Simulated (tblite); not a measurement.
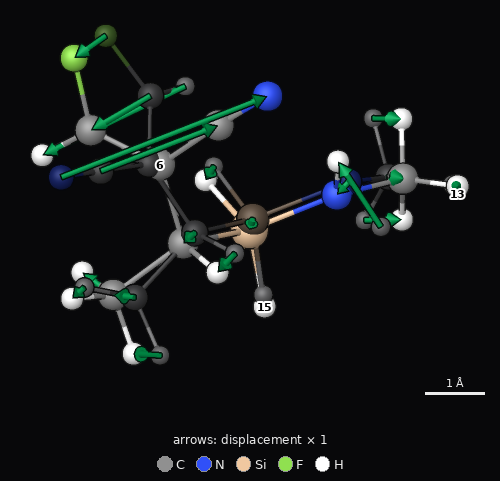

A relaxation of C6H11FN2Si. The starting structure is drawn faded, the final one solid; green arrows show the displacements, at their true length. The two geometries are superimposed by the best rigid fit.

A ball-and-stick model, seen from a free direction.

Method: GFN2-xTB geometry optimisation, gas phase (tblite 0.8.0). 

**What did the optimiser do to the structure, and how much energy did it gain?**

The energy falls by 94.9 kJ/mol in 280 geometry steps. The atom that moves furthest after the best rigid fit is an N atom (3.88 Å). By element the largest moves are N 3.88 Å, H 2.78 Å, C 2.22 Å, F 0.72 Å, Si 0.28 Å. Near-neighbour distances that change, for instance: N–Si 1.792 → 1.707 Å, C–Si 1.851 → 1.922 Å, H–N 1.075 → 1.010 Å, C–H 1.129 → 1.093 Å. Among the angles between lasting bonds that change: C–N–Si 106.0° → 122.9°, Si–N–H 107.1° → 119.8°, N–Si–H 108.3° → 117.6°. Among other motions, groups turn about C–C by about 100°, C–C by about 20°.

Timing: the GFN2-xTB geometry optimisation behind this (21 atoms in its input) needed 1.8 s (wall time) on one thread of AMD EPYC 9R45, with a peak memory of 0.18 GiB. The host was shared, so the time is rough.
